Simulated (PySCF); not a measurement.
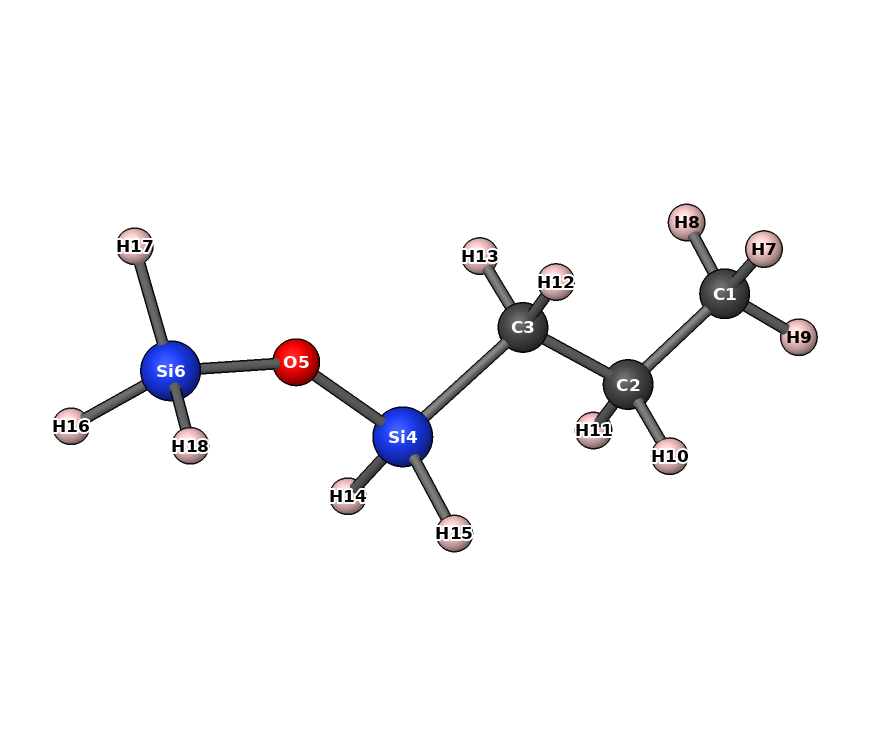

The questions are on isotropic NMR shieldings of the H atoms. Computed geometry: PBE0-D3(BJ)/def2-SVP optimisation. No frequency run is at hand to confirm it as a minimum. Method: GIAO B97-2/pcSseg-1 NMR shielding, non-relativistic, gas phase (PySCF 2.14.0).

Give the isotropic NMR shieldings of the H atoms atom by atom.

```csv
atom,σ (ppm)
H7,30.41
H8,30.41
H9,30.07
H10,30.31
H11,30.32
H12,30.61
H13,30.59
H14,26.55
H15,26.56
H16,26.45
H17,26.54
H18,26.44
```

Cost: the B97-2/pcSseg-1 NMR shielding run behind this (18 atoms in its input) took 17 s of wall time on one thread of Arm Neoverse V2, with a peak memory of 0.91 GiB. The host was shared with other jobs.
